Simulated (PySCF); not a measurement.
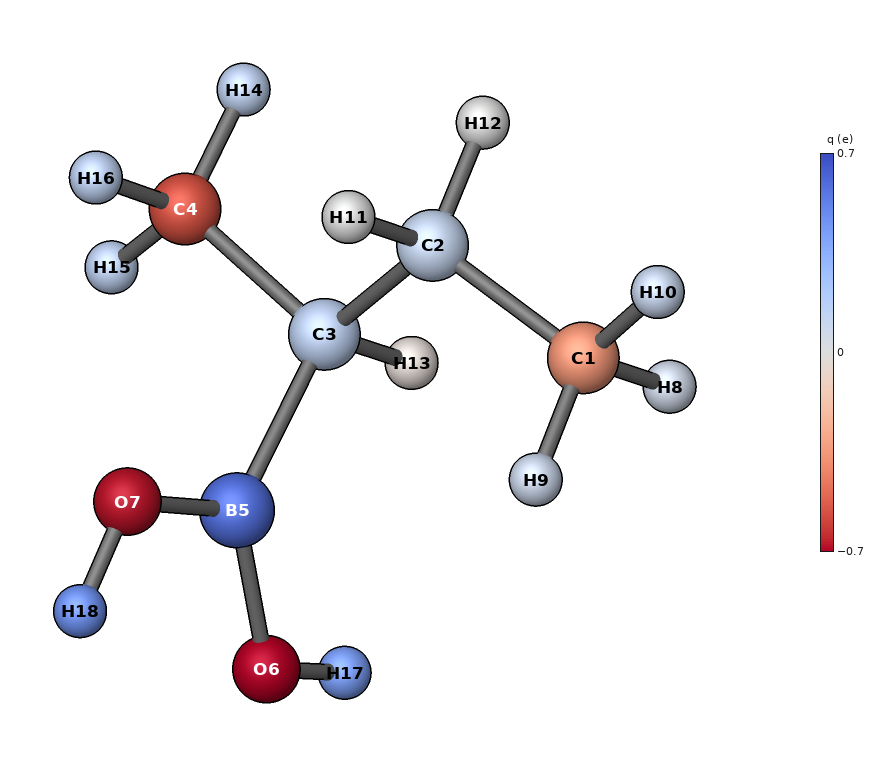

Atoms are coloured by their ESP-fitted charges. The computed structure is the end point of a GFN2-xTB optimisation. No frequency run is at hand to confirm it as a minimum. Properties computed with PBE0/pcSseg-1, gas phase (PySCF 2.14.0).

**Which atom carries the highest charge (most positive or least negative)?**

B5 (0.58 e).

**And the lowest?**

O6 (−0.70 e).

List the ESP-fitted charges.

| atom | value (e) |
| --- | --- |
| C1 | −0.36 |
| C2 | 0.10 |
| C3 | 0.14 |
| C4 | −0.56 |
| B5 | 0.58 |
| O6 | −0.70 |
| O7 | −0.67 |
| H8 | 0.07 |
| H9 | 0.08 |
| H10 | 0.10 |
| H11 | 0.00 |
| H12 | 0.00 |
| H13 | −0.03 |
| H14 | 0.13 |
| H15 | 0.13 |
| H16 | 0.13 |
| H17 | 0.41 |
| H18 | 0.45 |

The geometry is semi-empirical. Around B such bond lengths and angles can be off by a tenth of an ångström or more and by several degrees, and values that hang on the shape move with them.

Timing: the PBE0/pcSseg-1 NMR shielding run behind this (18 atoms in its input) took 25 s (wall time) on one thread of Arm Neoverse V1, with a peak memory of 0.86 GiB. The host was shared with other jobs.
